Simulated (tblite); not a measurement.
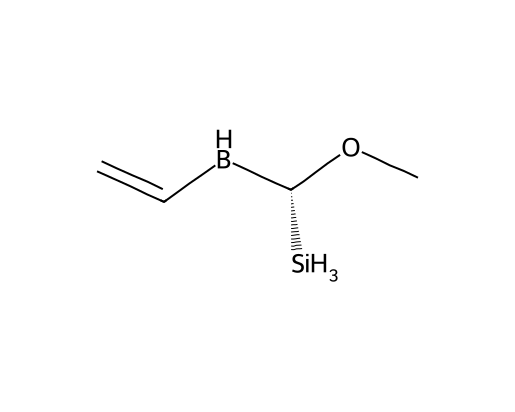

Simulated data, not a measurement (program: tblite).

Skeletal drawing of a molecule.

Question: Give its SMILES.

Answer: C=CB[C@@H]([SiH3])OC

Question: What is the molecular formula?

Answer: C4H11BOSi.

Question: An optimisation with GFN2-xTB gave a structure of which point group?

Answer: C1.

Cost: the GFN2-xTB harmonic vibrations run behind this (18 atoms in its input) took 1.1 s on one thread of Arm Neoverse N1, with a peak memory of 0.18 GiB. The host was shared with other jobs.
